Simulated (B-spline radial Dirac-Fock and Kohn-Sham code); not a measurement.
The ion Bh³⁺ in the configuration [Rn] 5f14 6d4. Method: independent-particle rates on relativistic LDA orbitals of the hole state (multipoles to L = 3), energies from Dirac–Fock ΔSCF (computed with a B-spline radial code). Widths ruled by Coster–Kronig decay come out up to twice the measured ones in this model.

Before looking at the plot, say what to expect. Its caption: X-ray emission lines that fill an N4 (4d3/2) hole, broadened by a Lorentzian of 9.3 eV full width. Multiplet splitting by the open shell is left out.

The strongest line is N4-N6 at 564.2 eV with 36.7 % of the photons, then N4-O6 at 1.3523 keV (35 %), N4-O2 at 858.6 eV (22 %), N4-P2 at 1.3236 keV (4.1 %), N4-O3 at 1.0104 keV (2.0 %). The hole has a width of 6.18 eV and a fluorescence yield of 0.00217.

The computed plot:

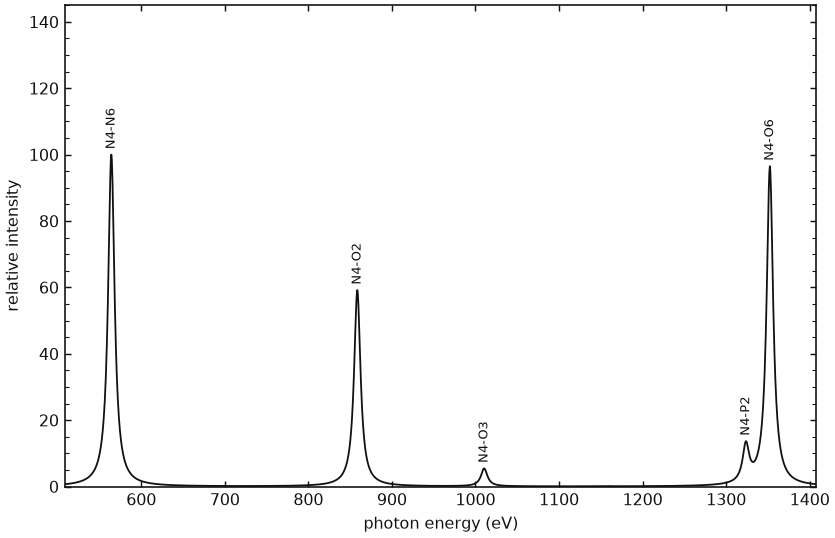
